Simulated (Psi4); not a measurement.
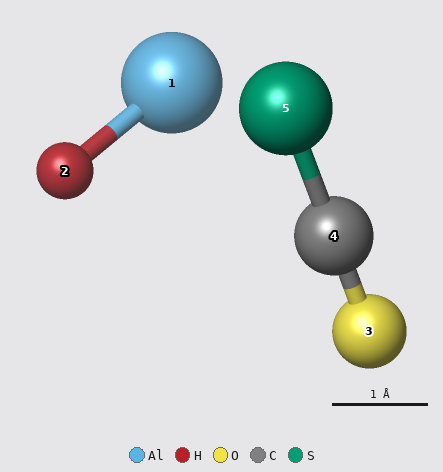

Fig. 1: The structure (ball-and-stick view, seen at a tilt; atoms are numbered from 1 in the order of the input). Sticks mark near contacts. Bond lengths as drawn: Al–H 1.61 Å, C–O 1.15 Å and C–S 1.54 Å.

# Interaction calculation of CHAlOS

System: CHAlOS, SMILES [AlH].O=C=S.
Method: FNO-CCSD(T)/3-21G, RHF (Psi4 1.11).

Input (run.py):
```python
import psi4

psi4.set_memory(1600000000)
psi4.set_num_threads(1)
psi4.set_output_file('output.dat', False)

molecule = psi4.geometry("""
0 1
Al     0.000000     0.000000    -0.806740
H      0.000000     0.000000     0.806740
--
0 1
O      3.398960    -1.527270     0.042700
C      3.164000    -0.405340    -0.092160
S      2.843870     1.088790    -0.269710
units angstrom
symmetry c1
no_reorient
no_com
""")

options = {'reference': 'rhf', 'freeze_core': 'true', 'cc_type': 'df', 'scf_type': 'df', 'dft_grid': 'fine'}
psi4.set_options(options)

energy_value, wavefunction = psi4.energy('fno-ccsd(t)/3-21G', bsse_type='cp', return_wfn=True)
print(f'fno-ccsd(t)/3-21G energy: {energy_value:.10f} Eh')
```

Machine: 1 thread of Intel Xeon @ 2.60GHz (Ice Lake), 24 GiB of memory available, shared host.

Launch command:
```bash
python run.py
```

Output:
```
Psi4 1.11 release

Error: option DFT_GRID is not contained in the list of available options.

Did you mean?
```

Standard output:
```
Error: option DFT_GRID is not contained in the list of available options.

Did you mean?
```

What the run reported:

```json
{"quantity": "outcome", "value": "refused by the program"}
```

What went wrong:

Some settings of this run were drawn to be unusual or wrong (dft_grid set to fine). The program refused the input: “option DFT_GRID is not contained in the list of available options. Did you mean?”

Time and hardware: the Psi4 run behind this (5 atoms in its input) lasted 1.4 s of wall time on one thread of Intel Xeon at 2.6 GHz (Ice Lake). The machine was shared, so the time is rough.
